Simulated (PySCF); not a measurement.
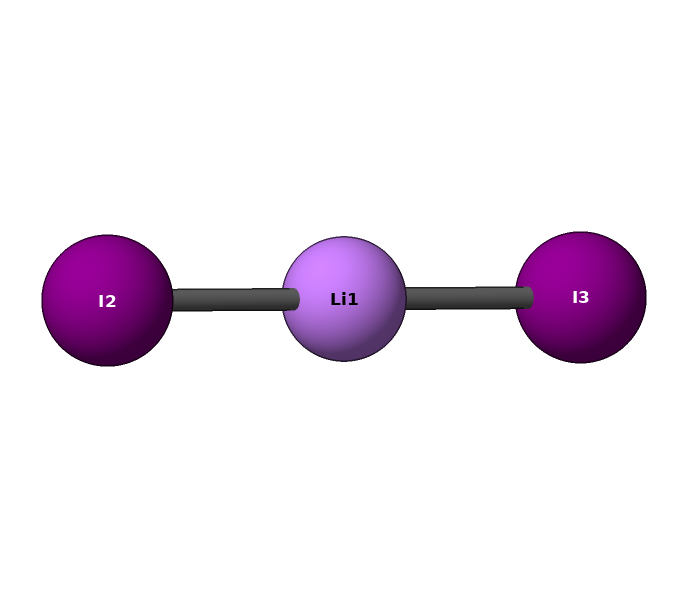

The questions are on atomic polar tensor charges. Charge −1, singlet. The geometry was computed by an optimisation with PBE0/def2-TZVPD with core potentials. Level of theory: RKS-based PBE0, Li def2-TZVPD, I def2-TZVPD with ECP28; scalar-relativistic core potentials; density fitting (PySCF 2.14.0).

Give the atomic polar tensor charges atom by atom.

```json
{"atom": "Li1", "value (e)": "0.61"}
{"atom": "I2", "value (e)": "−0.81"}
{"atom": "I3", "value (e)": "−0.81"}
```

Timing: the PySCF run behind this (3 atoms in its input) needed 28 s of wall time on 4 threads (processor not recorded).
